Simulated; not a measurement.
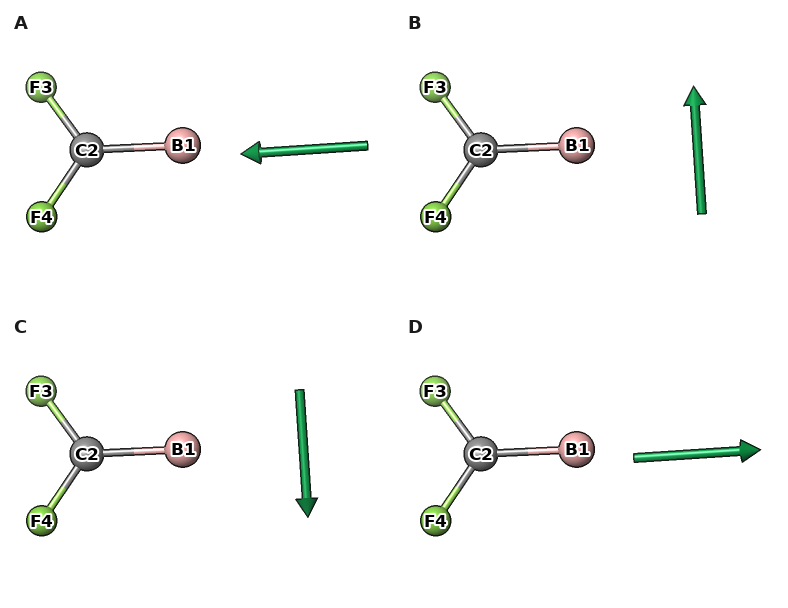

The same molecule four times, each with an arrow. State: neutral, doublet. The computed structure is the end point of a PBE0-D4/def2-TZVP optimisation. No frequency run is at hand to confirm it as a minimum. Level of theory: UKS PBE0-D4/def2-TZVP.

Which arrow points along the dipole moment, from the negative to the positive end?

A. The dipole moment is 1.85 D; it points from the side of B1 to the side of F3, F4 (the outermost atoms at the two ends).

The determinant isn't a pure spin state (⟨S²⟩ up to 1.05).

The PBE0-D4/def2-TZVP run behind this (4 atoms in its input) needed 41 s on 2 threads of Arm Neoverse V2. The host was shared, and the program was a development build.
